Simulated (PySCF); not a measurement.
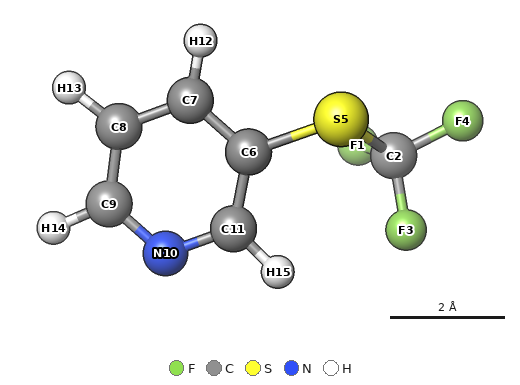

**Figure 1.** The structure as given in the input (ball-and-stick view, seen at a tilt; atoms are numbered from 1 in the order of the input). Bond lengths as drawn: C–C 1.37 to 1.40 Å, C–F 1.31 to 1.36 Å, C–H 1.08 to 1.12 Å, C–N 1.31 to 1.32 Å and C–S 1.78 to 1.82 Å.

Geometry relaxation, with input and output: C$_{6}$H$_{4}$F$_{3}$NS

System: C$_{6}$H$_{4}$F$_{3}$NS, SMILES FC(F)(F)Sc1cccnc1.
Method: PBE0-D3(BJ)/def2-SVP geometry optimisation, gas phase (PySCF 2.14.0).

It belongs to a series of runs on one base structure; here: H on C replaced by SCF3.

The input
```
{"job": {"xc": "PBE0", "basis": "def2-SVP", "d3": "d3bj", "grid": 1, "shake": 0.01, "kind": "geom"}, "charge": 0, "multiplicity": 1}
F      2.138070     0.425950    -1.406850
C      2.682570     0.320960    -0.214510
F      2.982030    -0.966180    -0.073990
F      3.856880     1.014860    -0.229170
S      1.603880     0.942160     1.113010
C      0.058030     0.241290     0.563950
C     -1.015550     1.072470     0.362500
C     -2.206510     0.513450    -0.047990
C     -2.271760    -0.861780    -0.201530
N     -1.232850    -1.661070    -0.015070
C     -0.096710    -1.133970     0.372800
H     -0.922130     2.138650     0.525710
H     -3.119850     1.131380    -0.227420
H     -3.195460    -1.360860    -0.524990
H      0.724030    -1.834700     0.514260
```

The first line tells a small driver script what to run in PySCF; the rest is the geometry in Å.

Run on 2 CPU threads, shared host.

Launched with:
```bash
OMP_NUM_THREADS=2 python <driver script> task.json out
```

Log
```
step   0  E = -982.20999233  max force = 0.029398
step   1  E = -982.21338332  max force = 0.006969
step   2  E = -982.21423535  max force = 0.002867
step   3  E = -982.21452934  max force = 0.003462
step   4  E = -982.21495473  max force = 0.003530
step   5  E = -982.21538966  max force = 0.006089
step   6  E = -982.21566342  max force = 0.002543
step   7  E = -982.21565853  max force = 0.000705
step   8  E = -982.21570768  max force = 0.000432
step   9  E = -982.21571437  max force = 0.000282
optimisation converged
```

Trajectory as extended XYZ (Å, eV, eV/Å), 10 frames, from step=0 to step=9
```
15
Properties=species:S:1:pos:R:3:forces:R:3 step=0 energy=-26727.29525
F     2.1381    0.4259   -1.4068   -0.3195   0.3724  -0.3997
C     2.6826    0.3210   -0.2145    1.1437   0.2713  -0.2742
F     2.9820   -0.9662   -0.0740    0.1881  -0.1490   0.3633
F     3.8569    1.0149   -0.2292   -1.2552  -0.5536   0.3516
S     1.6039    0.9422    1.1130    0.1727   0.0303  -0.0513
C     0.0580    0.2413    0.5639    1.2217  -0.3017   0.2855
C    -1.0155    1.0725    0.3625   -0.2851   0.5726  -0.0380
C    -2.2065    0.5134   -0.0480   -1.5117   0.4053  -0.0945
C    -2.2718   -0.8618   -0.2015   -0.3800  -0.2897  -0.4249
N    -1.2329   -1.6611   -0.0151   -0.4061  -0.5809  -0.0645
C    -0.0967   -1.1340    0.3728    0.3323   0.0362   0.0476
H    -0.9221    2.1387    0.5257    0.0648   0.3648  -0.0300
H    -3.1199    1.1314   -0.2274    0.7363  -0.3766   0.1390
H    -3.1955   -1.3609   -0.5250   -0.0107   0.1722   0.0625
H     0.7240   -1.8347    0.5143    0.3087   0.0264   0.1277
15
Properties=species:S:1:pos:R:3:forces:R:3 step=1 energy=-26727.38753
F     2.3035    0.5780   -1.4214    0.1380  -0.0394   0.1246
C     2.7542    0.3728   -0.1908   -0.2889   0.1617   0.3584
F     3.1046   -0.9081   -0.0915   -0.0237   0.0894  -0.1363
F     3.8291    1.1208    0.0292    0.1544  -0.1470  -0.2902
S     1.5751    0.8916    1.1010    0.0013  -0.0102   0.0389
C     0.0506    0.1988    0.5284    0.0252   0.0241  -0.0706
C    -1.0377    1.0460    0.3101    0.0065  -0.0228  -0.0145
C    -2.2495    0.4830   -0.0748   -0.0394  -0.0044   0.1114
C    -2.3209   -0.9023   -0.2187    0.0304   0.0351  -0.0899
N    -1.2841   -1.7125   -0.0209    0.0133  -0.0345   0.0377
C    -0.1293   -1.1790    0.3566   -0.0283  -0.0177  -0.0354
H    -0.9287    2.1238    0.4452    0.0171   0.0297  -0.0387
H    -3.1271    1.1095   -0.2499    0.0071  -0.0239  -0.0095
H    -3.2624   -1.3772   -0.5151   -0.0133  -0.0155  -0.0017
H     0.7084   -1.8633    0.5273    0.0003  -0.0246   0.0158
15
Properties=species:S:1:pos:R:3:forces:R:3 step=2 energy=-26727.41071
F     2.2335    0.6515   -1.3943   -0.1139   0.1441  -0.0842
C     2.7085    0.3705   -0.1912    0.0935   0.0378  -0.0581
F     2.9674   -0.9339   -0.1791   -0.0106  -0.1474   0.1156
F     3.8572    1.0150   -0.0233   -0.0478   0.0220   0.0642
S     1.5935    0.8933    1.1502    0.0744   0.0425  -0.0165
C     0.0637    0.2204    0.5632   -0.1232  -0.1034  -0.0913
C    -1.0281    1.0567    0.3201    0.0768   0.0036   0.0211
C    -2.2297    0.4780   -0.0762   -0.0451   0.0265  -0.0306
C    -2.2881   -0.9064   -0.2345    0.0268   0.0565   0.0346
N    -1.2507   -1.7080   -0.0087    0.0141   0.0107  -0.0177
C    -0.1112   -1.1596    0.3916    0.0756  -0.1091   0.0552
H    -0.9276    2.1383    0.4371   -0.0072   0.0008  -0.0021
H    -3.1087    1.0951   -0.2730   -0.0048   0.0047  -0.0006
H    -3.2191   -1.3888   -0.5534    0.0026   0.0068  -0.0008
H     0.7250   -1.8401    0.5865   -0.0110   0.0037   0.0112
15
Properties=species:S:1:pos:R:3:forces:R:3 step=3 energy=-26727.41871
F     2.1780    0.7719   -1.3755   -0.0434   0.0258  -0.0979
C     2.6770    0.4044   -0.2045    0.1029   0.0339  -0.0337
F     2.9051   -0.9058   -0.2683   -0.0281  -0.0468  -0.0045
F     3.8426    1.0150   -0.0299   -0.0279   0.0160   0.0744
S     1.5946    0.8640    1.1799    0.0949  -0.0470   0.0403
C     0.0725    0.1784    0.5820   -0.0015   0.0220   0.0408
C    -0.9934    1.0372    0.3077   -0.0214   0.0235  -0.0350
C    -2.2039    0.4855   -0.0986    0.1498  -0.0821  -0.0126
C    -2.2727   -0.9005   -0.2328   -0.1780  -0.0908  -0.0235
N    -1.2617   -1.7265    0.0265    0.0096   0.0157  -0.0010
C    -0.1151   -1.2048    0.4411   -0.0612   0.1401   0.0346
H    -0.8651    2.1182    0.4026    0.0169  -0.0166   0.0223
H    -3.0669    1.1147   -0.3249    0.0001  -0.0140   0.0083
H    -3.2059   -1.3711   -0.5630   -0.0073  -0.0042  -0.0058
H     0.7006   -1.8985    0.6726   -0.0054   0.0244  -0.0066
15
Properties=species:S:1:pos:R:3:forces:R:3 step=4 energy=-26727.43029
F     2.1312    0.9976   -1.3308    0.0672  -0.1096  -0.0482
C     2.6482    0.4564   -0.2338    0.0041  -0.0241   0.0351
F     2.8021   -0.8501   -0.4556   -0.0112   0.1815  -0.0914
F     3.8450    0.9876   -0.0201    0.0042  -0.0255  -0.0073
S     1.6247    0.7887    1.2249   -0.0251  -0.1049   0.0909
C     0.0882    0.1349    0.6151    0.0414   0.0661   0.1250
C    -0.9421    1.0144    0.2846   -0.0600  -0.1245  -0.1074
C    -2.1524    0.4718   -0.1362   -0.1128   0.0941  -0.0856
C    -2.2760   -0.9140   -0.2253    0.1470   0.0208   0.0639
N    -1.2926   -1.7525    0.0957   -0.0361  -0.0685   0.0172
C    -0.1434   -1.2452    0.5227   -0.0397   0.0947  -0.0009
H    -0.7853    2.0943    0.3413   -0.0120  -0.0288   0.0236
H    -2.9894    1.1168   -0.4100   -0.0198   0.0167   0.0025
H    -3.2146   -1.3662   -0.5663    0.0188   0.0049   0.0016
H     0.6420   -1.9525    0.8087    0.0340   0.0070  -0.0190
15
Properties=species:S:1:pos:R:3:forces:R:3 step=5 energy=-26727.44212
F     2.0945    1.3633   -1.1843    0.1344  -0.1581  -0.0267
C     2.6084    0.5503   -0.2631   -0.0863  -0.1429  -0.0271
F     2.6261   -0.6839   -0.7714    0.0107   0.3131  -0.0111
F     3.8558    0.9225   -0.0123   -0.0170   0.0061  -0.0480
S     1.6803    0.6286    1.2920   -0.2282  -0.0478   0.0260
C     0.1099    0.0617    0.6649   -0.0428  -0.0991   0.1076
C    -0.8706    0.9520    0.2305    0.0510   0.2890  -0.0977
C    -2.0917    0.4543   -0.2160    0.1324  -0.0843   0.0550
C    -2.2736   -0.9277   -0.2047    0.0111  -0.0707  -0.0173
N    -1.3482   -1.7890    0.2148   -0.0630   0.0392   0.0214
C    -0.1913   -1.3056    0.6488    0.0343  -0.0382  -0.0005
H    -0.6620    2.0238    0.2290   -0.0153   0.0350   0.0217
H    -2.8841    1.1185   -0.5676    0.0309   0.0057   0.0099
H    -3.2180   -1.3607   -0.5540   -0.0007  -0.0124   0.0014
H     0.5501   -2.0260    1.0084    0.0485  -0.0348  -0.0145
15
Properties=species:S:1:pos:R:3:forces:R:3 step=6 energy=-26727.44957
F     2.0906    1.4518   -1.1383    0.0059   0.0098   0.0572
C     2.5911    0.5863   -0.2593   -0.0305  -0.1177  -0.1308
F     2.5954   -0.6059   -0.8510   -0.0177   0.0368   0.0721
F     3.8437    0.9293    0.0032    0.0206   0.0491   0.0430
S     1.6735    0.5775    1.3102   -0.0220  -0.0325  -0.0481
C     0.1042    0.0273    0.6789    0.1042   0.0405   0.0542
C    -0.8395    0.9407    0.2094   -0.0352  -0.0729  -0.0359
C    -2.0568    0.4432   -0.2450   -0.0308   0.0747   0.0065
C    -2.2740   -0.9337   -0.2011    0.0012  -0.0340  -0.0134
N    -1.3771   -1.8075    0.2501   -0.0255   0.0282  -0.0092
C    -0.2147   -1.3361    0.6813    0.0393   0.0117   0.0131
H    -0.6127    2.0090    0.1973   -0.0108  -0.0018   0.0069
H    -2.8320    1.1137   -0.6217   -0.0006  -0.0044  -0.0145
H    -3.2245   -1.3521   -0.5511   -0.0095   0.0107  -0.0002
H     0.5182   -2.0614    1.0520    0.0113   0.0020  -0.0007
15
Properties=species:S:1:pos:R:3:forces:R:3 step=7 energy=-26727.44944
F     2.1115    1.3236   -1.2023   -0.0329   0.0214   0.0124
C     2.6123    0.5443   -0.2485   -0.0181  -0.0140  -0.0348
F     2.6716   -0.6880   -0.7436   -0.0122   0.0072   0.0350
F     3.8445    0.9517    0.0233    0.0291  -0.0055   0.0218
S     1.6553    0.6284    1.2948    0.0301   0.0097   0.0011
C     0.0960    0.0599    0.6664    0.0168   0.0094  -0.0134
C    -0.8728    0.9627    0.2260   -0.0059  -0.0266  -0.0023
C    -2.0874    0.4552   -0.2239   -0.0160   0.0243  -0.0011
C    -2.2769   -0.9268   -0.2110    0.0363  -0.0060   0.0150
N    -1.3557   -1.7905    0.2093   -0.0094  -0.0221  -0.0157
C    -0.1963   -1.3091    0.6393   -0.0189   0.0038  -0.0104
H    -0.6692    2.0357    0.2378    0.0069  -0.0041  -0.0022
H    -2.8785    1.1198   -0.5768   -0.0001  -0.0013  -0.0103
H    -3.2243   -1.3556   -0.5573    0.0018  -0.0001  -0.0009
H     0.5554   -2.0295    0.9814   -0.0075   0.0038   0.0059
15
Properties=species:S:1:pos:R:3:forces:R:3 step=8 energy=-26727.45078
F     2.0901    1.3836   -1.1627    0.0119  -0.0046  -0.0062
C     2.5964    0.5607   -0.2485   -0.0166  -0.0035   0.0113
F     2.6252   -0.6543   -0.7860    0.0184   0.0222   0.0041
F     3.8393    0.9393    0.0177    0.0121  -0.0079  -0.0124
S     1.6642    0.6023    1.3098   -0.0068   0.0081   0.0175
C     0.1021    0.0461    0.6766   -0.0158  -0.0166   0.0017
C    -0.8548    0.9518    0.2170   -0.0041   0.0126  -0.0008
C    -2.0697    0.4518   -0.2400    0.0054  -0.0023  -0.0030
C    -2.2712   -0.9286   -0.2142    0.0156  -0.0024   0.0083
N    -1.3622   -1.7964    0.2238   -0.0051  -0.0051  -0.0084
C    -0.2028   -1.3202    0.6600   -0.0113  -0.0022  -0.0039
H    -0.6405    2.0228    0.2191    0.0000   0.0008  -0.0009
H    -2.8507    1.1192   -0.6096    0.0001   0.0015  -0.0054
H    -3.2190   -1.3526   -0.5653    0.0018  -0.0003  -0.0028
H     0.5391   -2.0433    1.0173   -0.0058  -0.0002   0.0011
15
Properties=species:S:1:pos:R:3:forces:R:3 step=9 energy=-26727.45096
F     2.0940    1.3902   -1.1535    0.0064  -0.0043   0.0037
C     2.5981    0.5647   -0.2404    0.0026  -0.0058   0.0037
F     2.6317   -0.6478   -0.7823   -0.0006   0.0025  -0.0002
F     3.8404    0.9431    0.0299   -0.0033   0.0053   0.0040
S     1.6605    0.5984    1.3157   -0.0066  -0.0016   0.0061
C     0.0998    0.0422    0.6773   -0.0074  -0.0065  -0.0022
C    -0.8533    0.9497    0.2134   -0.0045   0.0055  -0.0038
C    -2.0673    0.4512   -0.2477    0.0017  -0.0012  -0.0021
C    -2.2717   -0.9288   -0.2206   -0.0030   0.0022  -0.0074
N    -1.3667   -1.7986    0.2207   -0.0004   0.0092   0.0022
C    -0.2083   -1.3235    0.6607    0.0145  -0.0057   0.0060
H    -0.6367    2.0202    0.2152   -0.0015   0.0011  -0.0018
H    -2.8456    1.1196   -0.6216    0.0001   0.0000  -0.0030
H    -3.2194   -1.3509   -0.5744    0.0004   0.0008  -0.0049
H     0.5302   -2.0476    1.0225    0.0016  -0.0016  -0.0002
```

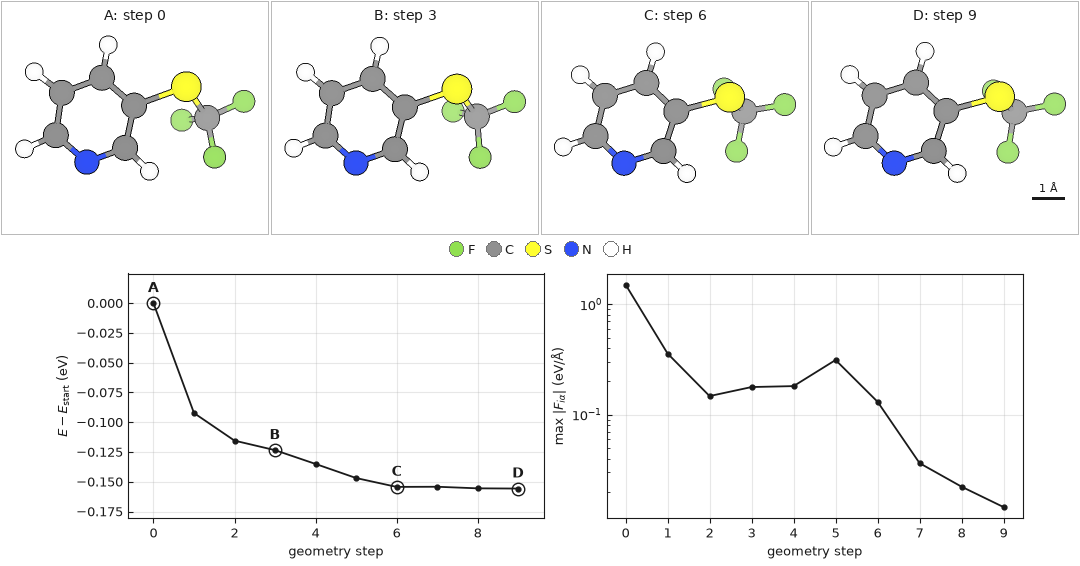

**Figure 2.** Frames of the relaxation (ball-and-stick view, seen at a tilt) above the curves, on which the letters mark them (steps are counted from 0).

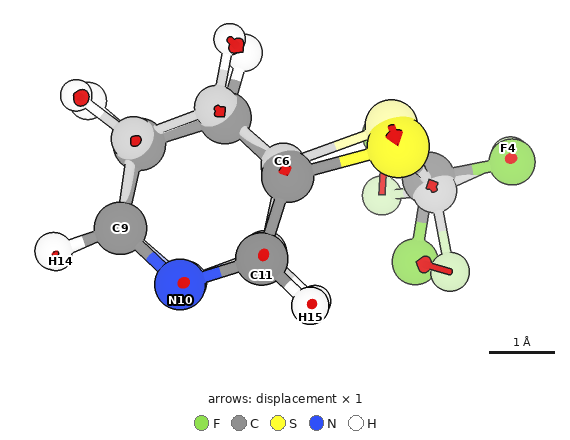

**Figure 3.** Start (faint) and end (solid) with the displacements as red arrows, at true length (ball-and-stick view, seen at a tilt). The two geometries are laid on each other by the best rigid fit. The energy falls by 0.156 eV in 9 geometry steps. Largest force component: 1.5 eV/Å at the start, 0.015 eV/Å at the end. The largest move after the best rigid fit is that of F1, 0.94 Å. Largest moves by element: F 0.94 Å, H 0.60 Å, S 0.39 Å, C 0.38 Å, N 0.35 Å. Distances before and after: C2–F4 1.364 → 1.326 Å, C8–H13 1.117 → 1.092 Å, C6–C7 1.373 → 1.395 Å, N10–C11 1.311 → 1.327 Å. Among the angles that change: C6–C11–H15 122.2° → 119.5°, F4–C2–S5 110.1° → 107.7°, S5–C6–C7 119.0° → 121.1°. (Atoms are counted from 1 in the order of the input.)

Summary

- outcome: converged
- total energy: −982.215714 hartree
- dipole moment: 2.35 D
- point group: C1
- wall time: 3.7 min (CPU time 8.7 min)
- peak memory: 0.83 GiB

Hardware: 2 threads of Intel Xeon Platinum 8259CL. The machine was shared with other jobs.
